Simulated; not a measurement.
**Single-point calculation, with input and output: Mg$_{4}$TiN**

System: Mg$_{4}$TiN (F-43m, 6 atoms in the cell).
Method: DFT, PBE, plane waves, PAW, spin-polarised.

The structure was made by a generator, so it may or may not be a known phase. Figures and captions count atoms from 1; the log counts them from 0 in places.

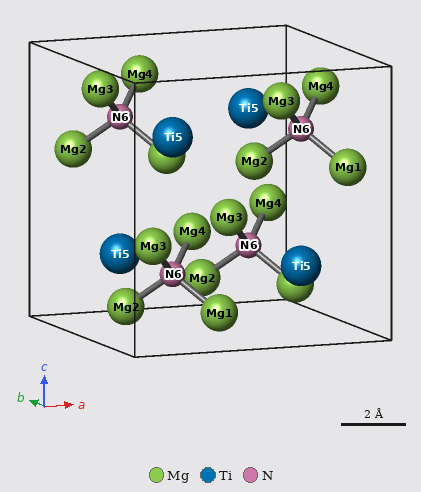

**Figure 1.** The structure as given in the input (ball-and-stick view of the cell 4 times as large as that of the calculation, set on its symmetry axes, seen at an oblique angle; atoms are numbered from 1 in the order of the input).

Results in brief

```csv
quantity,value
outcome,converged
space group (tolerance 0.01 Å),F-43m (216)
electrons treated,57
free energy,−10576.1742 eV
Fermi energy,3.801 eV
gap on the k-point mesh,none (metallic)
net moment of the cell,3.48 μB
integrated absolute moment,3.51 μB
pressure,0.00 GPa
largest force (length of the vector),0.011 eV/Å
hardware,"1 thread of Intel Xeon @ 2.50GHz (Skylake/Cascade Lake), 32 GiB of memory available, shared host"
wall time,59 s
peak memory,0.59 GiB
```

Remarks

Settings chosen away from the usual ones: scf.eigensolver.kind set to davidson; scf.occupations.method set to methfessel_paxton (from gaussian); scf.occupations.width set to 0.05 (from 0.1). Warnings of the run: the state was not tested for a lower one.

The input
```yaml
crystal:
  lattice:
    - [0.0, 4.3526288944, 4.3526288944]
    - [4.3526288944, 0.0, 4.3526288944]
    - [4.3526288944, 4.3526288944, 0.0]
  atoms:
    - { symbol: Mg, position: [0.6208662506, 0.1374012483, 0.6208662506] }
    - { symbol: Mg, position: [0.6208662506, 0.6208662506, 0.6208662506] }
    - { symbol: Mg, position: [0.1374012483, 0.6208662506, 0.6208662506] }
    - { symbol: Mg, position: [0.6208662506, 0.6208662506, 0.1374012483] }
    - { symbol: Ti, position: [0.25, 0.25, 0.25], spin: 2.45 }
    - { symbol: "N", position: [0.75, 0.75, 0.75], spin: 0.17 }
basis:
  ecutwfc: 420
kpoints:
  mp_grid: { grid: [8, 8, 8] }
hamiltonian:
  xc: pbe
scf:
  occupations: { method: methfessel_paxton, width: 0.05 }
  eigensolver: { kind: davidson }
output:
  forces: true
  eigenvalues: true
  stress: true
magnetization:
  spin_polarized: true
```

Run as:
```bash
dft run input.yaml --threads 1 --pin off --max-ram 2560MiB --backend cpu --events-out ev --progress --plain --runs-dir out
```

Output
```
Warning: where an SCF of this run starts from atoms to list the orders of its open shells, Ti (site 4, from 0) starts with 2.00 μB on its 3d shell, in the place of the 2.45 μB that the deck gives it: its open shells can hold no more by Hund's first rule. To start from spheres of the given moment, type scf.initial_density.shell_occupations: []
Engine: dft, x86_64-unknown-linux-gnu
Pseudopotentials: kind: paw
Pseudopotential: Mg, paw, valence charge 10, recommended cutoff 420 eV (normal), Mg.paw
Pseudopotential: Ti, paw, valence charge 12, recommended cutoff 420 eV (normal), Ti.paw
Pseudopotential: N, paw, valence charge 5, recommended cutoff 420 eV (normal), N.paw
Functional definition: PBE
  parameter kappa = 0.804
  parameter beta = 0.06672455060314922
  exchange = pbe_x(kappa = kappa, mu = beta*pi^2/3)
  correlation = pbe_c(beta = beta)
Crystal: 6 atoms, lattice volume = 164.924 Å³
Basis set: ecut = 420 eV, 3215 PW (Γ), exchange–correlation on 90×90×90 points (8 copies of the dense FFT grid, shifted against one another)
Bands: 36, of which v1, the nominal top of the filled ones, is band 29 counted from 1 (28 counted from 0)
Symmetry: 24 space group operations
Space group: F-43m (ITA 216), of the structure as read, at distance tolerance 5.5e-5 Å
Magnetic group: BNS 216.74 (UNI 1576), of the structure as read, at distance tolerance 5.5e-5 Å
k-points: 29 of 512 (time reversal used)
Non-local potential: Mg, projectors of the file, l = 0: 3, l = 1: 2, l = 2: 1
Non-local potential: Ti, projectors of the file, l = 0: 3, l = 1: 2, l = 2: 3, l = 3: 1
Non-local potential: N, projectors of the file, l = 0: 2, l = 1: 2, l = 2: 1
PAW form: soft (Blöchl's): semilocal exchange-correlation on the pseudo side does not see the compensation charge
PAW one-centre angular grid: Mg, 110 points (default); XC on 64 Gauss nodes
PAW one-centre angular grid: Ti, 590 points (default); XC on 64 Gauss nodes
PAW one-centre angular grid: N, 110 points (default); XC on 64 Gauss nodes
Initial density: superposition of atomic densities (chi_scale 0.1, normalization cell, long waves kept (reshape's long-wave potential 0.06 eV rms))
Starting moments: Σ|m| = 2.62 μB on 2 of 6 sites
Initial wavefunctions: pseudopotential atomic-orbital guess
Functional: x = pbe(κ = 0.804, μ = 0.2195149727645171), c = pbe(β = 0.06672455060314922)
iter 1 solved again at ethr=8.76e-3 eV; its pass at ethr=1.00e-1 eV (dr2=4.99e0 eV) is discarded
SCF iter   1: F=—  HF=-10572.632298 eV  |F-HF|=—  |Δ(HF+E_count)|=         —  Δρ=3.06e-2 (↑3.06e-2 ↓1.26e-2)  dr2=4.94e0  dr2_m=2.01e-1  M=2.711 μB ∫|m|=2.812 μB  β_m=0.30  ethr=8.76e-3  ⟨swp⟩=3.6  Hψ=10348  notcnv=0
Mixer restart at iter 1: flushing history
preconditioner: auto → Kerker (q_TF=auto, 2.286 Å⁻¹)  [metal: Δε(μ)=0.002 eV  Ē_g=3.539 eV  σ=0.050 eV  W_gap=0.03  n_scr=26 (ndim 8)  ℏωp=11.2 eV  f_vac=0.065  D(μ)=11.71/eV (n_scr^D=136)]
spin=Collinear: Kerker preconditioning applied to the charge; magnetization (m = ρ↑ − ρ↓) channel mixes plain (no charge-response kernel on spin).
SCF iter   2: F=—  HF=-10573.784255 eV  |F-HF|=—  |Δ(HF+E_count)|=    1.15e0  Δρ=1.34e-2 (↑1.34e-2 ↓1.07e-2)  dr2=1.85e0  dr2_m=1.67e-2  M=2.546 μB ∫|m|=2.640 μB  β_m=0.44  ethr=8.66e-3  ⟨swp⟩=4.2  Hψ=4598  notcnv=0  defer=2
SCF iter   3: F=—  HF=-10575.513518 eV  |F-HF|=—  |Δ(HF+E_count)|=    1.73e0  Δρ=8.73e-3 (↑8.73e-3 ↓6.91e-3)  dr2=6.62e-1  dr2_m=1.64e-2  M=2.658 μB ∫|m|=2.703 μB  β_m=0.72  ethr=3.24e-3  ⟨swp⟩=4.9  Hψ=5251  notcnv=0  defer=5
SCF iter   4: F=—  HF=-10576.075508 eV  |F-HF|=—  |Δ(HF+E_count)|=   5.62e-1  Δρ=7.43e-3 (↑7.43e-3 ↓4.07e-3)  dr2=1.53e-1  dr2_m=1.70e-2  M=3.246 μB ∫|m|=3.268 μB  β_m=0.86  ethr=1.16e-3  ⟨swp⟩=4.7  Hψ=5588  notcnv=0  defer=8
SCF iter   5: F=—  HF=-10576.177905 eV  |F-HF|=—  |Δ(HF+E_count)|=   1.02e-1  Δρ=3.23e-3 (↑3.23e-3 ↓1.22e-3)  dr2=4.57e-2  dr2_m=2.78e-3  M=3.373 μB ∫|m|=3.400 μB  β_m=0.85  ethr=2.69e-4  ⟨swp⟩=4.9  Hψ=5796  notcnv=0  defer=6
SCF iter   6: F=—  HF=-10576.173342 eV  |F-HF|=—  |Δ(HF+E_count)|=   4.56e-3  Δρ=1.73e-3 (↑1.73e-3 ↓8.24e-4)  dr2=8.51e-3  dr2_m=1.15e-3  M=3.434 μB ∫|m|=3.466 μB  β_m=0.87  ethr=8.02e-5  ⟨swp⟩=4.0  Hψ=5208  notcnv=0  defer=8
SCF iter   7: F=—  HF=-10576.176445 eV  |F-HF|=—  |Δ(HF+E_count)|=   3.10e-3  Δρ=5.52e-4 (↑5.52e-4 ↓4.21e-4)  dr2=3.98e-3  dr2_m=1.09e-4  M=3.435 μB ∫|m|=3.468 μB  β_m=0.94  ethr=1.49e-5  ⟨swp⟩=3.7  Hψ=4539  notcnv=0  defer=2
SCF iter   8: F=—  HF=-10576.177482 eV  |F-HF|=—  |Δ(HF+E_count)|=   1.04e-3  Δρ=1.87e-4 (↑1.81e-4 ↓1.87e-4)  dr2=4.83e-4  dr2_m=2.59e-6  M=3.466 μB ∫|m|=3.500 μB  β_m=0.97  ethr=6.98e-6  ⟨swp⟩=3.5  Hψ=4338  notcnv=0  defer=2
SCF iter   9: F=—  HF=-10576.177916 eV  |F-HF|=—  |Δ(HF+E_count)|=   4.35e-4  Δρ=1.48e-4 (↑1.48e-4 ↓9.77e-5)  dr2=1.08e-4  dr2_m=4.74e-6  M=3.475 μB ∫|m|=3.509 μB  β_m=0.91  ethr=8.47e-7  ⟨swp⟩=4.2  Hψ=5358  notcnv=0  defer=2
SCF iter  10: F=—  HF=-10576.174131 eV  |F-HF|=—  |Δ(HF+E_count)|=         —  Δρ=2.54e-4 (↑2.54e-4 ↓8.02e-5)  dr2=3.20e-4  dr2_m=1.68e-5  M=3.473 μB ∫|m|=3.507 μB  β_m=0.91  ethr=1.89e-7  ⟨swp⟩=4.1  Hψ=4458  notcnv=0  defer=1
Mixer restart at iter 10: flushing history
iteration 10: the input's own smearing fills from here on; a Gaussian of 0.05 eV has filled iterations ahead of it
SCF iter  11: F=—  HF=-10576.174288 eV  |F-HF|=—  |Δ(HF+E_count)|=   1.58e-4  S|Δr|=    0.00e0  Δρ=7.48e-4 (↑7.48e-4 ↓1.90e-4)  dr2=1.88e-3  dr2_m=2.03e-4  M=3.491 μB ∫|m|=3.525 μB  β_m=0.52  ethr=1.89e-7  ⟨swp⟩=5.1  Hψ=5097  notcnv=0  defer=1  recentre
SCF iter  12: F=—  HF=-10576.174129 eV  |F-HF|=—  |Δ(HF+E_count)|=   1.59e-4  S|Δr|=    0.00e0  Δρ=7.00e-5 (↑7.00e-5 ↓2.61e-5)  dr2=2.29e-5  dr2_m=1.27e-6  M=3.476 μB ∫|m|=3.510 μB  β_m=0.68  ethr=1.89e-7  ⟨swp⟩=4.7  Hψ=4900  notcnv=0
SCF iter  13: F=—  HF=-10576.174202 eV  |F-HF|=—  |Δ(HF+E_count)|=   7.28e-5  S|Δr|=    0.00e0  Δρ=2.20e-5 (↑2.20e-5 ↓1.74e-5)  dr2=4.32e-6  dr2_m=3.61e-8  M=3.477 μB ∫|m|=3.511 μB  β_m=0.63  ethr=4.02e-8  ⟨swp⟩=3.9  Hψ=4267  notcnv=0
SCF iter  14: F=—  HF=-10576.174205 eV  |F-HF|=—  |Δ(HF+E_count)|=   3.50e-6  S|Δr|=    0.00e0  Δρ=9.50e-6 (↑9.50e-6 ↓6.33e-6)  dr2=5.51e-7  dr2_m=4.35e-8  M=3.476 μB ∫|m|=3.511 μB  β_m=0.81  ethr=7.58e-9  ⟨swp⟩=3.9  Hψ=4316  notcnv=0
SCF iter  15: F=—  HF=-10576.174207 eV  |F-HF|=—  |Δ(HF+E_count)|=   1.61e-6  S|Δr|=    0.00e0  Δρ=3.94e-6 (↑3.94e-6 ↓2.98e-6)  dr2=2.24e-7  dr2_m=2.24e-9  M=3.476 μB ∫|m|=3.510 μB  β_m=0.89  ethr=9.67e-10  ⟨swp⟩=4.4  Hψ=4407  notcnv=0
SCF iter  16: F=—  HF=-10576.174207 eV  |F-HF|=—  |Δ(HF+E_count)|=   2.02e-7  S|Δr|=    0.00e0  Δρ=3.29e-6 (↑3.29e-6 ↓1.80e-6)  dr2=1.14e-7  dr2_m=3.19e-9  M=3.476 μB ∫|m|=3.510 μB  β_m=0.94  ethr=3.93e-10  ⟨swp⟩=3.9  Hψ=4403  notcnv=0
SCF iter  17: F=-10576.174207 eV  HF=-10576.174207 eV  |F-HF|=2.76e-9  |Δ(HF+E_count)|=   1.27e-8  S|Δr|=    0.00e0  Δρ=1.11e-6 (↑1.02e-6 ↓1.11e-6)  dr2=1.68e-8  dr2_m=1.38e-10  M=3.476 μB ∫|m|=3.510 μB  ethr=2.00e-10  ⟨swp⟩=3.8  Hψ=4247  notcnv=0
SCF 1 converged in 17 iterations: F = -10576.174207 eV  dr2 = 1.68e-8
  Residual-converged pass: ⟨swp⟩=3.1  Hψ=4573  notcnv=0  max |occ|·‖R‖ = 6.6e-6 eV (tolerance 6.7e-6 eV)  dr2=1.77e-8  dr2_m=1.41e-10  dr2_onsite=7.17e-10  max |Δocc| = 3.9e-9
  greatest PAW one-centre occupation: 1.000 electrons in one spin orbital (limit 2), on the Mg atom at site 1 (counted from 0), in its partial waves of l = 0
```

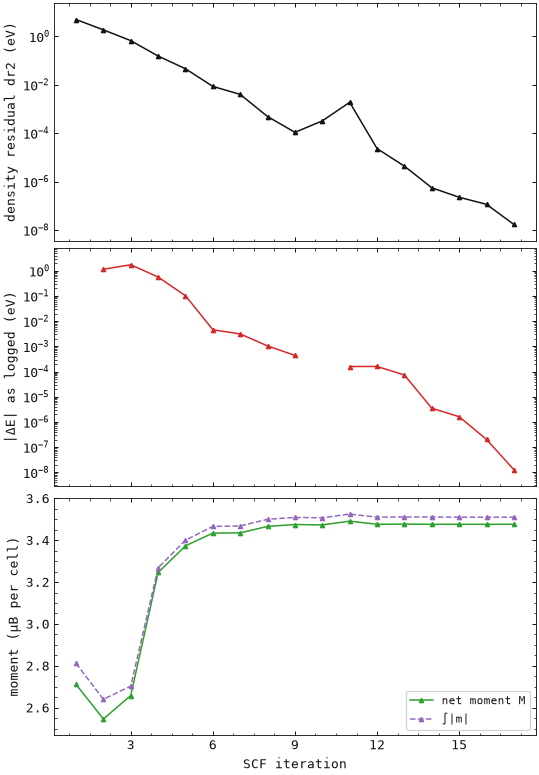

**Figure 2.** Convergence of the self-consistent field: density residual dr2, size of the energy change and magnetic moment against the SCF iteration. The residual falls unevenly and jumps up by a factor of two or more 2 times on the way down. The net moment goes from 2.7 to 3.5 μB per cell.

```
the search or the solves at the SCF's close seem to have found levels that the self-consistency loop had missed (the run counts 1). By its estimate they hold under 1e-12 electrons; where the run keeps them, the occupations were computed again with them
this state was not tested for a lower state beside it, because cold or Methfessel-Paxton smearing, or corrected tetrahedra, fill the levels in a way that the test cannot read (fill_not_monotonic; see scf.lower_state_search)
SCF converged after 17 iterations
Magnetization: 3.4756 μB (30.2378 up, 26.7622 down)
Absolute magnetization: 3.5102 μB (∫|ρ↑−ρ↓|, with the PAW one-centre terms)
Spin contamination: 0.0337 ħ² per cell (⟨S²⟩ above its minimum at these occupations)
Per-site moments (μB) at R_I (Å): [(0.008918068268788258, 0.8031672247545221), (0.008918068268788151, 0.8031672247545223), (0.008918068268788324, 0.8031672247545221), (0.008918068268788307, 0.8031672247545221), (2.2265743925307455, 1.4844566017882235), (0.15205593316420096, 0.8031672247545221)]
Free energy (F): -10576.174207 eV
Harris-Foulkes:  -10576.174207 eV  (|F-HF|=2.76e-9)
Internal energy: -10576.173844 eV  (E = F + TS)
E sigma→0 (E₀):  -10576.174116 eV
Entropy (-TS):   -0.000363 eV (-0.061 meV/atom)
Fermi energy:    3.801434 eV
Step filling:    the computed levels leave a gap of 0.0021 eV = 0.0 smearing widths at the electron count; against every level under it full and every level over it empty, smearing changes F+E_penalty+E_count by -0.607 meV and its σ→0 estimate by -0.516 meV
--- Per-component energies (eV) ---
  E_band       = -1768.894188
  E_kinetic    = 699.204322
  E_local      = -9161.807790  (includes V_loc(G=0)·N_el)
  E_nonlocal   = 441.844235
  E_hartree    = 3447.634237
  E_xc         = -268.040675
  E_vxc        = -340.517701  (∫ρ·V_xc dr)
  E_paw        = -2345.573711  (= ΣΔE_a)
  E_vpaw       = -302.878578  (= ΣTr[D̂ρ^β])
  E_aug_tail   = 0.000203  (compensation charges beyond the density's cutoff)
  E_ewald      = -3389.434666
  E_smearing   = -0.000363  (= −TS)
  E_closure    = -0.000000  (closes the sum)
  Σ components = -10576.174207   (vs F -10576.174207, Δ=0.00e0)
--- Forces (eV/Å), atoms counted from 1 ---
  atom   1  Mg    -0.00617316     0.00617316    -0.00617316
  atom   2  Mg     0.00617316     0.00617316     0.00617316
  atom   3  Mg     0.00617316    -0.00617316    -0.00617316
  atom   4  Mg    -0.00617316    -0.00617316     0.00617316
  atom   5  Ti    -0.00000000     0.00000000     0.00000000
  atom   6  N     -0.00000000     0.00000000    -0.00000000
  max |Σ_I F_I| component: 4.55e-16 eV/Å
--- Stress (GPa, compression-positive) ---
        0.004842      -0.000000       0.000000
        0.000000       0.004842      -0.000000
       -0.000000      -0.000000       0.004842
  P = ⅓ Tr σ = 0.0048 GPa (0.048 kbar)
--- Band table (eV; the first three rows and the last of 58) ---
  k-point 0 ↑: bands = ["-71.6160", "-71.6120", "-71.6120", "-71.6120", "-53.8864", "-38.4117", "-38.4117", "-38.4116", "-38.4116", "-38.4116", "-38.3970", "-38.3970", "-38.3970", "-38.3308", "-38.2835", "-38.2835", "-38.2835", "-30.1742", "-30.1742", "-30.1742", "-9.5997", "-1.0199", "0.7740", "0.7740", "0.7740", "3.0909", "3.0909", "3.0909", "3.3084", "3.3084", "4.2412", "5.3104", "5.3104", "5.3104", "6.1297", "6.1297"]
  k-point 1 ↑: bands = ["-71.6159", "-71.6121", "-71.6120", "-71.6120", "-53.8864", "-38.4117", "-38.4117", "-38.4114", "-38.4111", "-38.4111", "-38.3974", "-38.3974", "-38.3970", "-38.3295", "-38.2849", "-38.2835", "-38.2835", "-30.1742", "-30.1742", "-30.1742", "-9.5976", "-1.0033", "0.7543", "0.7543", "0.7938", "2.8660", "3.1034", "3.1034", "3.3619", "3.3619", "4.3728", "5.0192", "5.1035", "5.1035", "6.2293", "6.2293"]
  k-point 2 ↑: bands = ["-71.6156", "-71.6124", "-71.6120", "-71.6120", "-53.8864", "-38.4117", "-38.4117", "-38.4112", "-38.4098", "-38.4098", "-38.3986", "-38.3986", "-38.3970", "-38.3260", "-38.2886", "-38.2837", "-38.2837", "-30.1742", "-30.1742", "-30.1742", "-9.5927", "-0.9563", "0.7090", "0.7090", "0.8182", "2.5275", "3.1465", "3.1465", "3.4829", "3.4829", "4.2243", "4.7392", "4.7392", "4.9088", "6.3992", "6.3992"]
  k-point 28 ↓: bands = ["-71.6033", "-71.6018", "-71.6006", "-71.6006", "-52.1324", "-38.3967", "-38.3966", "-38.3942", "-38.3940", "-38.3922", "-38.3872", "-38.3857", "-38.3856", "-38.3023", "-38.2953", "-38.2758", "-38.2758", "-28.4221", "-28.4221", "-28.4221", "-9.3429", "-0.3730", "0.5412", "0.5462", "1.7950", "2.6188", "2.9615", "4.0329", "4.6534", "5.1805", "5.3911", "5.5309", "5.5471", "6.6687", "6.9840", "7.8018"]
```

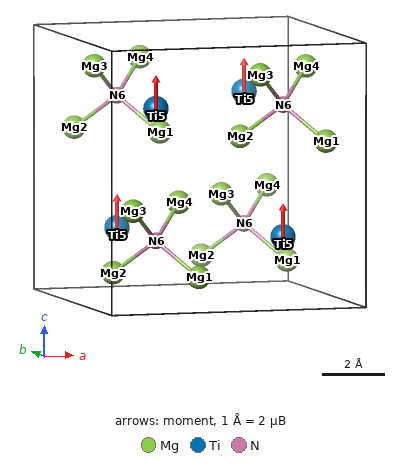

**Figure 3.** Magnetic moments of the sites as red arrows (ball-and-stick view of the cell 4 times as large as that of the calculation, set on its symmetry axes, seen slightly off an axis; atoms are numbered from 1 in the order of the input); small moments hardly show. The run is collinear, so the axis drawn is arbitrary. Site moments: Ti5 (2.23 μB); N6 (0.15 μB). They are counted near the atoms and needn't add up to the moment of the cell.

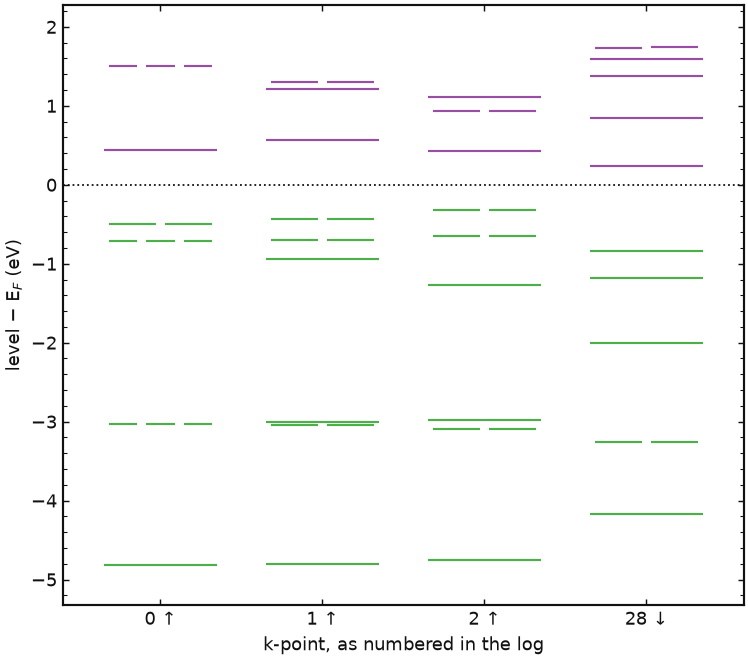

**Figure 4.** Kohn–Sham levels near the Fermi level (dotted) at the few k-points that the log prints; levels within 0.02 eV of each other stand side by side. The system is metallic on the full mesh.
